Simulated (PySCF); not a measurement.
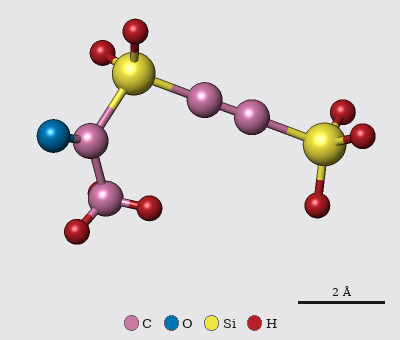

C4H8OSi2, before the relaxation. A ball-and-stick model, seen at a tilt.

The start comes from GFN2-xTB. Its atoms were then displaced at random by about 0.01 Å.

Theory: PySCF 2.14.0, density-fitted response routines, PBE0-D3(BJ)/def2-SVP geometry optimisation, gas phase.

```xyz
15

C    -2.1183   -0.8069    0.6465
C    -2.2153    0.7178    0.6526
O    -3.1253    1.3197    1.1966
Si   -0.7903    1.6940   -0.2814
C     0.7080    0.6673   -0.1252
C     1.7067    0.0032   -0.0016
Si    3.2403   -1.0471    0.1663
H    -2.0679   -1.1240   -0.3925
H    -3.0020   -1.2162    1.1603
H    -1.2243   -1.0916    1.1522
H    -1.2197    1.7651   -1.6828
H    -0.6543    3.0080    0.3428
H     2.7736   -2.4189    0.3795
H     3.9785   -0.9257   -1.0708
H     3.9951   -0.5622    1.3107
```

**What does the optimiser find from here?**

After 14 geometry steps the energy has fallen by 0.187 eV. The atom that moves furthest after the best rigid fit is O3 (0.56 Å). Largest moves by element: O 0.56 Å, H 0.48 Å, C 0.19 Å, Si 0.10 Å. Some distances before and after: Si7–H14 1.446 → 1.491 Å, C1–H10 1.066 → 1.103 Å, C6–Si7 1.866 → 1.837 Å, Si4–H12 1.461 → 1.488 Å. Bond angles that change, for instance: C2–Si4–C5 106.0° → 111.3°, O3–C2–Si4 120.6° → 115.9°, C1–C2–Si4 116.6° → 121.0°. Among other motions, groups turn about C2–Si4 by about 20°.

The structure at the end:

```xyz
15

C    -2.1878   -0.7788    0.8200
C    -2.3015    0.6839    0.5018
O    -3.3163    1.3198    0.6717
Si   -0.7988    1.6643   -0.2447
C     0.7471    0.6780   -0.1637
C     1.7486   -0.0233   -0.0796
Si    3.2642   -1.0500    0.0693
H    -1.8716   -1.3344   -0.0782
H    -3.1479   -1.1632    1.1915
H    -1.3951   -0.9327    1.5710
H    -1.1223    1.9712   -1.6675
H    -0.6420    2.9263    0.5288
H     2.8797   -2.4907    0.1041
H     4.1521   -0.7957   -1.1010
H     3.9763   -0.6921    1.3296
```

The end point in the same view:

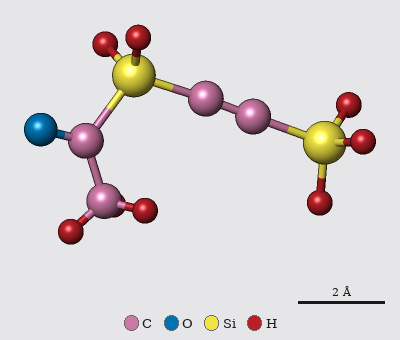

The PBE0-D3(BJ)/def2-SVP geometry optimisation behind this (15 atoms in its input) took 2.1 min (wall time) on one thread of Arm Neoverse V2, with a peak memory of 0.56 GiB. The host was shared with other jobs.
